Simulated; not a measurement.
## Single-point calculation of Re

Re (2 atoms in the cell), set up with DFT, PBE, all-electron LAPW, scalar-relativistic.

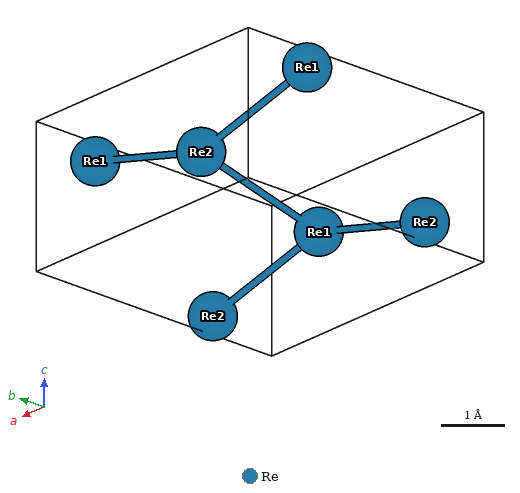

The input geometry (ball-and-stick view of the cell 2 times as large as that of the calculation, set on its symmetry axes, seen at an oblique angle; atoms are numbered from 1 in the order of the input). An atom can appear more than once, as a periodic image. Near neighbours in the periodic cell (some may lie outside the picture): Re has 6 Re at 2.60 Å.

### The input
```yaml
crystal:
  lattice:
    - [-2.5184255564, 2.5184255564, 1.3020871887]
    - [2.5184255564, -2.5184255564, 1.3020871887]
    - [2.5184255564, 2.5184255564, -1.3020871887]
  atoms:
    - { symbol: Re, position: [-0.375, -0.125, -0.25] }
    - { symbol: Re, position: [0.375, 0.125, 0.25] }
kpoints:
  mp_grid: { grid: [18, 18, 18] }
  band_path:
    path:
      - [0.0, 0.0, 0.0]
      - [0.0, 0.0, 0.5]
      - [-0.5, 0.5, 0.5]
      - [0.0, 0.0, 0.0]
      - [0.3168285295, 0.3168285295, -0.3168285295]
      - [-0.3168285295, 0.6831714705, 0.3168285295]
      - [-0.5, 0.5, 0.5]
      - [0.0, 0.0, 0.5]
      - [0.25, 0.25, 0.25]
    npoints: 14
scf:
  occupations: { method: fermi_dirac, width: 0.1 }
hamiltonian:
  xc: pbe
  pseudopotentials: { kind: all_electron, lapw: { basis_error: 0.001 } }
output:
  forces: true
  stress: true
  eigenvalues: true
  populations: true
  dos: { projected: true, de: 0.2, e_range: [-14, 8] }
```

Run on 1 thread of Arm Neoverse V1, 24 GiB of memory available, shared host.

Run as:
```bash
dft run input.yaml --threads 1 --pin off --max-ram 2048MiB --backend cpu --events-out ev --progress --plain --runs-dir out
```

### Output
```
Re: projections on atomic orbitals take those of the free atom 1s2 2s2 2p6 3s2 3p6 3d10 4s2 4p6 4d10 4f14 5s2 5p6 5d5 6s2, of charge +0.00 (hamiltonian.pseudopotentials.projection_atoms)
LAPW: plane waves up to 9.190 Å⁻¹, error target 1.0e-3 eV per atom; small_component_spin mean_spin; Re in spheres of 1.301 Å, 45 of its electrons in bands, Dirac shells [] (how accurate: hamiltonian.pseudopotentials.lapw.basis_error, Limitations)
Engine: dft, aarch64-unknown-linux-gnu
Pseudopotentials: kind: all_electron
Pseudopotential: Re, LAPW, valence charge 45, lapw/all_electron/scalar/gaussian/Re, Koelling and Harmon's equation, gaussian nucleus
Functional definition: PBE
  parameter kappa = 0.804
  parameter beta = 0.06672455060314922
  exchange = pbe_x(kappa = kappa, mu = beta*pi^2/3)
  correlation = pbe_c(beta = beta)
name one with --spill-dir DIR, on a local disk that has 269.8 MiB free on top of a fifth of its size, which is kept free (a 1 TiB disk: 205.07 GiB free)
with nothing else changed it takes a maximum of at least 2.08 GiB, with nothing to spare, and 2.28 GiB leaves up to a tenth: --max-ram 2.28GiB where that set the maximum, else more of the term that did, and with no share typed, where 2.28 GiB is over 0.88 of the host's memory or its container's limit, a share of 0.88 or more that holds the maximum too (--max-ram-frac F), where one does; The budget is ten elevenths of this run's memory maximum, which was set by `override`, `--max-ram`. Only more of that lifts it, as far as the next of its terms, where there is one: `probe`, the memory found free on the host or within its container's limit (plus what this process already holds); `hard-limit-fraction`, `--max-ram-frac`'s share of the host's memory or its container's limit, at most the whole. Or run on fewer --threads (every phase holds memory for each worker), or reduce the deck (k-points, bands, cutoff, basis.xc_grid; a resume cannot: its deck is fixed); --dry-run prints the memory plan (there is none under scf.eigensolver.kind: dense, nor of a phonons: deck that is refused for the q-mesh of its integrals; under relax.cell it leaves out what runs after the relaxation; the manual's page Python interface lists what else it leaves out, under The engine at run.memory_plan())
```

### What the run reported

| quantity | value |
| --- | --- |
| outcome | refused by the program |
| space group (tolerance 0.01 Å) | I4₁/amd (141) |

The program refused the input: “memory limit exceeded: the `scf loop` phase needs 2.07 GiB against the run's memory maximum of 2.00 GiB; largest carriers: full-potential states 0.75 GiB, full-potential basis 0.55 GiB, wavefunctions 0.33 GiB, unmodelled-tail allowance 0.28 GiB, full-potential band sums 0.11 GiB …”
